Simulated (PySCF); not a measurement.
# C₃H₉NOSi₃: what the fields show

The calculation's input:

```
{"job": {"kind": "uv", "xc": "PBE0", "basis": "def2-SVPD", "nstates": 8, "ntriplets": 3}, "charge": 0, "multiplicity": 1}
N      2.449941     2.252583    -0.763996
C      1.465258     1.852108    -0.335506
C      0.250856     1.313427     0.157573
C     -0.963206     1.957227    -0.344499
O     -2.077296     1.673948     0.038132
Si    -0.005684    -0.575691    -0.442452
Si     1.992575    -1.615459     0.156805
Si    -2.123168    -1.038963     0.444372
H      0.255772     1.248050     1.245737
H     -0.816557     2.684108    -1.162861
H     -0.040646    -0.396084    -1.911854
H      3.196140    -1.084601    -0.480835
H      2.198714    -1.527071     1.607419
H      1.890487    -3.035914    -0.182883
H     -2.244600    -0.556216     1.819756
H     -3.262071    -0.628362    -0.367333
H     -2.173513    -2.511061     0.512516
```

Launched as:

```sh
OMP_NUM_THREADS=1 python probes_run.py task.json out
```

Geometry: GFN2-xTB.

These are results of PySCF, PBE0/def2-SVPD, SCF density, gas phase, not measurements.

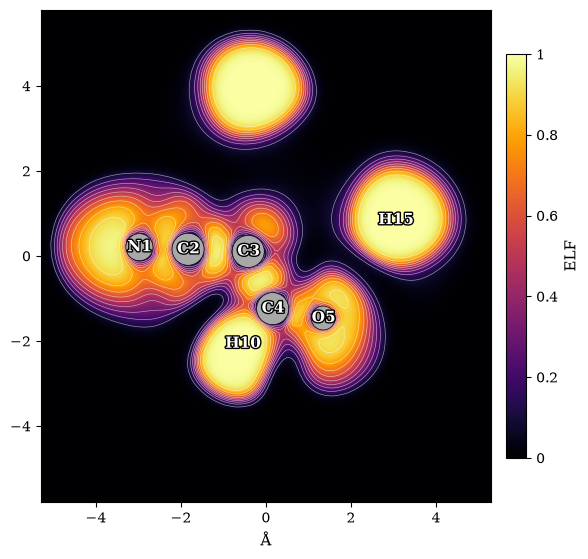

Figure 1. Electron localisation function on the plane of atoms C2, C3 and C4. Grey discs cover the atomic cores.

**Interpret the plot.**

The plane passes through N, C, O and H nuclei. C–N (1.15 Å): the ELF peaks at about 0.85 between the atoms (a multiple bond). C–O (1.21 Å): the ELF peaks at about 0.85 between the atoms; a multiple bond. C–C (1.42 Å): the ELF peaks at about 0.95 between the atoms: a covalent bond. C–H (1.10 Å): the ELF climbs to about 1 towards the hydrogen, as it does in any bond to H: a covalent bond by its length. C–C (1.46 Å): the ELF peaks at about 0.95 between the atoms: a covalent bond. The ELF also peaks beside O5 and N1, away from the bonds: lone-pair regions.

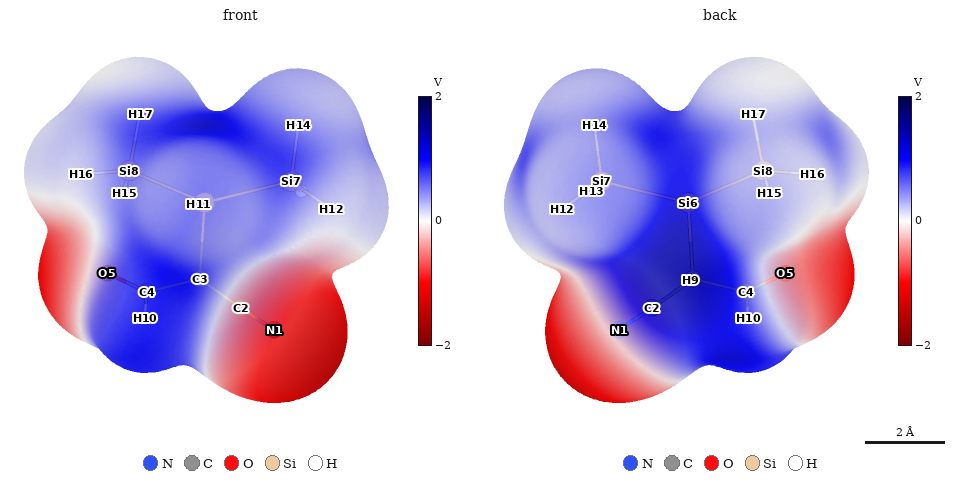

Figure 2. The electrostatic potential painted on the density surface at 0.001 e/bohr³, seen from the front and from behind; red is negative and blue positive.

**Which sites attract a positive test charge, and which a negative one?**

A positive charge is drawn to the negative regions and a negative charge to the positive ones. The most negative region (about −1.5 V) lies over N1, the most positive (about +1.5 V) over H9. N1 is a likely acceptor of a hydrogen bond.

**What dipole moment does the calculation give?**

Its dipole moment is 2.05 D.

The TDDFT PBE0/def2-SVPD run behind this (17 atoms in its input) took 2 min of wall time on one thread of Arm Neoverse N1, with a peak memory of 0.99 GiB. The host was shared with other jobs.
